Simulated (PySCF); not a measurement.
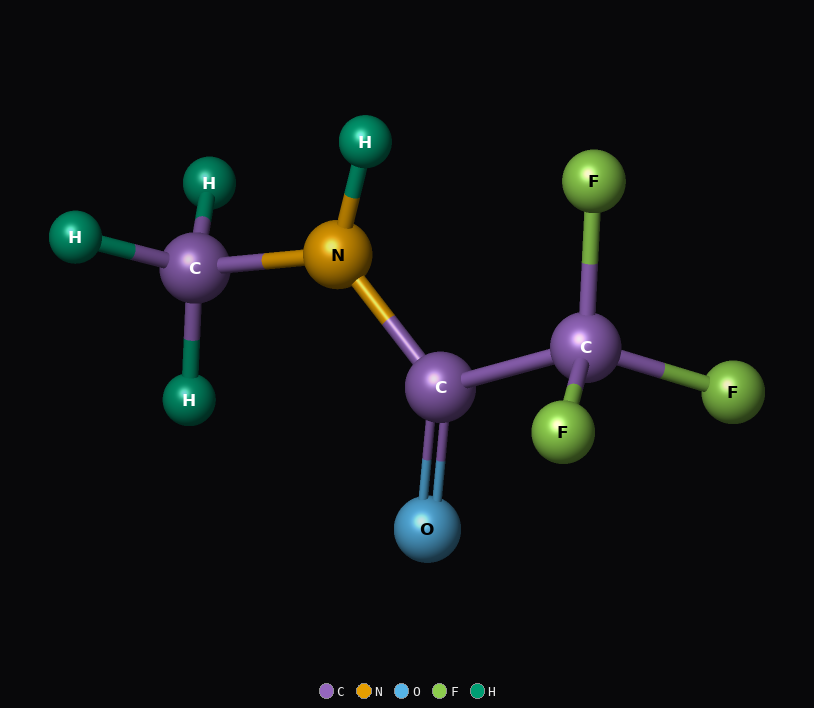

A ball-and-stick model of a molecule. Multiple sticks mark multiple bonds (one Kekulé form).

The geometry was computed by an optimisation with PBE0-D3(BJ)/def2-SVP. No frequency run is at hand to confirm it as a minimum.

**Which formula does it have?**

C3H4F3NO, 12 atoms: 3 carbon, 4 hydrogen, 3 fluorine, 1 nitrogen and 1 oxygen.

**Name functional groups in it.**

Among them: amide, C–F bond.

**Give a SMILES string for it.**

CNC(=O)C(F)(F)F

**Count the bonded pairs by element.**

3 C–F, 3 C–H, 2 C–N, 1 C–O, 1 C–C, 1 N–H.

**Describe its rings.**

It has no ring.

The PBE0-D3(BJ)/def2-SVP geometry optimisation behind this (12 atoms in its input) took 2 min on one thread (processor not recorded).
